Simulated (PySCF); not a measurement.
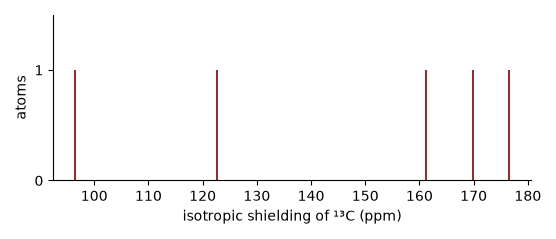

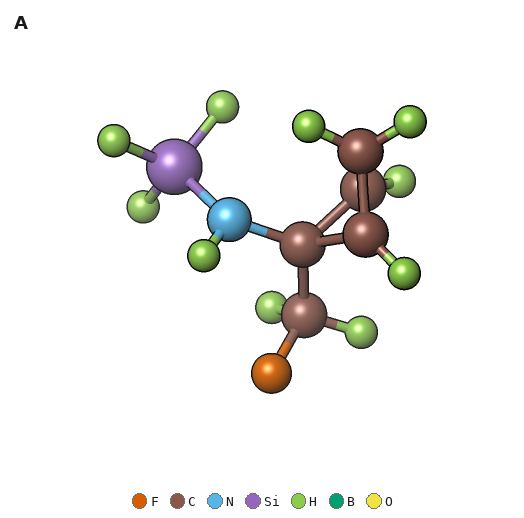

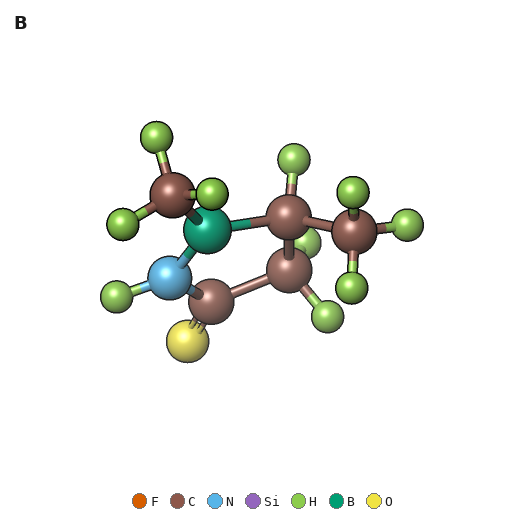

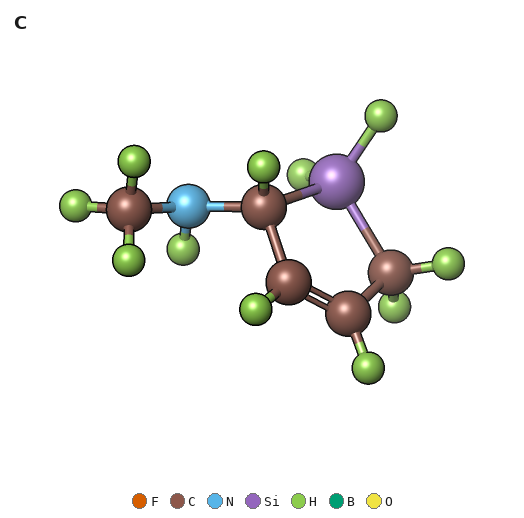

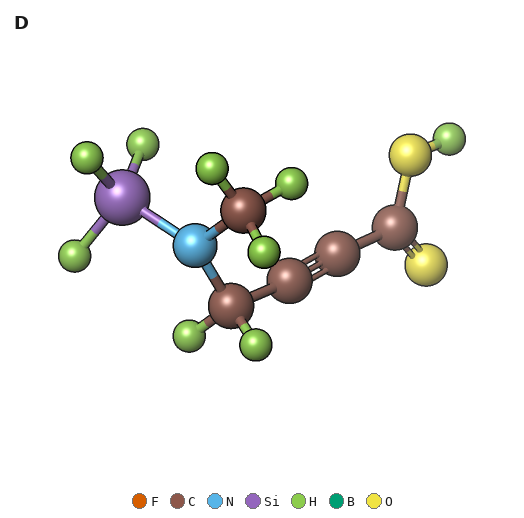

The sticks are computed shieldings of one of the molecules, for one fixed geometry (GFN2-xTB) with near-equal lines merged to their mean. Low shielding means a high chemical shift. Method: GIAO PBE0/pcSseg-1 NMR shielding, non-relativistic, gas phase (PySCF 2.14.0).

Match the spectrum to a structure.

Answer. A, `FC[C@@]1(N[SiH3])[C@@H]2C[C@@H]21`. Its 5 C atoms give lines at 96.4, 122.6, 161.1, 169.9, 176.5 ppm.

The geometry is semi-empirical. Around B, Si such bond lengths and angles can be off by a tenth of an ångström or more and by several degrees, and values that hang on the shape move with them.

Cost: 4 timed runs behind this (PBE0/pcSseg-1 NMR shielding; inputs of 18 atoms) took 52 to 88 s of wall time each, on one thread of Arm Neoverse N1. The hosts were shared with other jobs.
